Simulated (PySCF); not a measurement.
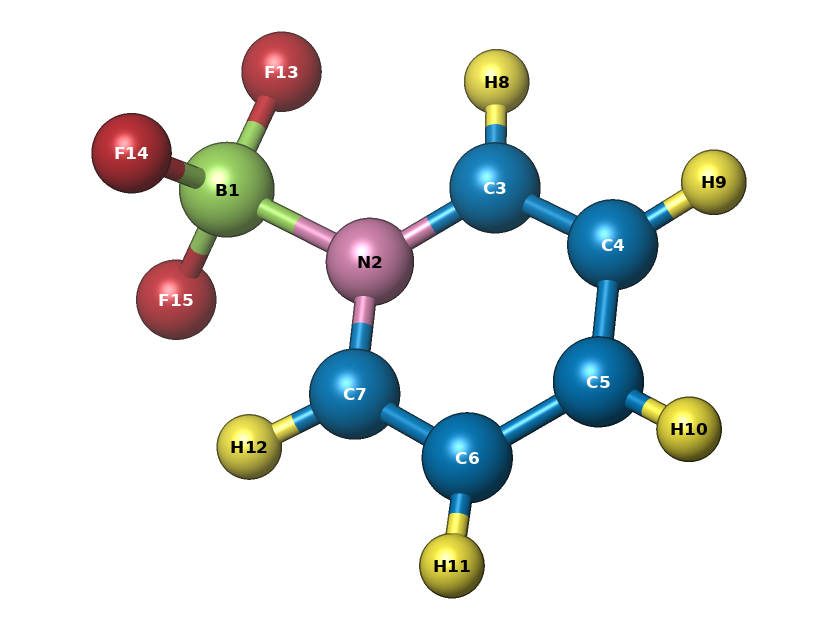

Computed geometry: PBE0-D3(BJ)/def2-SVP optimisation. No frequency run is at hand to confirm it as a minimum. Properties computed with B3LYP/pcJ-1 indirect spin-spin coupling, non-relativistic, gas phase (PySCF 2.14.0). Isotopes: 11B, 13C, 19F, 1H, 15N.

Give the spin–spin coupling constants of these pairs, with the number of bonds between them: B1/F15, B1/F14, B1/N2, N2/F13, N2/F14, F13/F15, F13/F14, F14/F15, B1/H8, B1/H12, C3/F15, C7/F15, C7/F14, C7/F13.

```
    pair  bonds apart  J (Hz)
 B1, F15            1   −60.2
 B1, F14            1   −62.8
  B1, N2            1   −16.9
 N2, F13            2   −19.3
 N2, F14            2   −22.5
F13, F15            2     2.6
F13, F14            2    −4.7
F14, F15            2    −6.5
  B1, H8            3     2.2
 B1, H12            3     2.1
 C3, F15            3     1.6
 C7, F15            3     1.8
 C7, F14            3    −1.6
 C7, F13            3     2.8
```

Density functionals are unreliable for couplings to fluorine, so those rows may be far off.

Timing: the B3LYP/pcJ-1 indirect spin-spin coupling run behind this (15 atoms in its input) took 1.9 min of wall time on one thread of Arm Neoverse V2, with a peak memory of 1.3 GiB. The host was shared with other jobs, which can slow a run.
